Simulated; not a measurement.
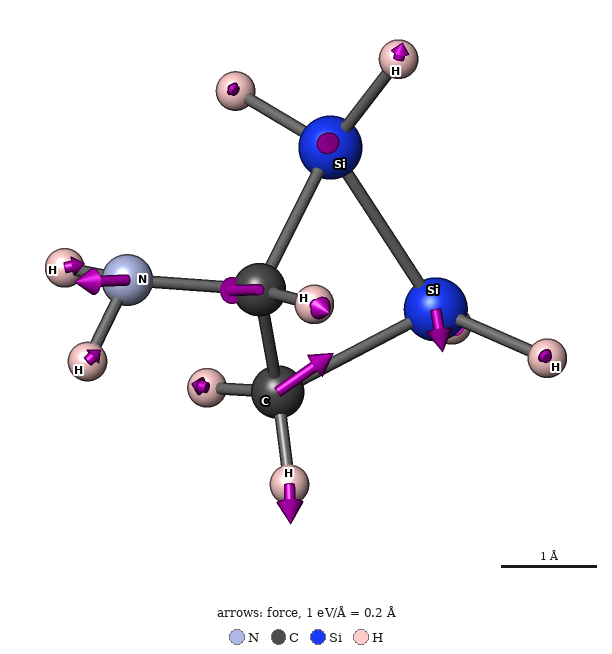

Starting geometry of C₂H₉NSi₂ (coarse preliminary run) with the computed forces as purple arrows. A ball-and-stick model, seen at a tilt.

The start comes from a force field.

Theory: RKS PBE-D4/def2-SVP. Settings: force threshold 0.03 eV/Å; at most 200 steps.

**What follows when this structure is relaxed?**

It isn't relaxed: the largest force vector, on a C atom, is 4.28 eV/Å. The final displacements follow the starting forces only in part (cosine between the two patterns 0.46). After 5 accepted moves (6 points after the start) the energy has fallen by 86.8 kJ/mol. Largest force component: 3.7 eV/Å at the start, 0.016 eV/Å at the end. The line search rejected the trial step at point 4 of the run, counted from 0. The atom that moves furthest after the best rigid fit is an H atom (0.25 Å). By element the largest moves are H 0.25 Å, N 0.14 Å, C 0.13 Å, Si 0.11 Å. Near-neighbour distances that change, for instance: Si–Si 2.187 → 2.346 Å, C–Si 1.994 → 1.930 Å, C–H 1.052 → 1.112 Å, H–Si 1.451 → 1.504 Å. Among the angles between lasting bonds that change: N–C–C 107.4° → 120.0°, Si–Si–H 117.8° → 127.0°, C–N–H 119.3° → 110.2°. The run took 12 s on 4 threads of Arm Neoverse V1, with other jobs on the host.
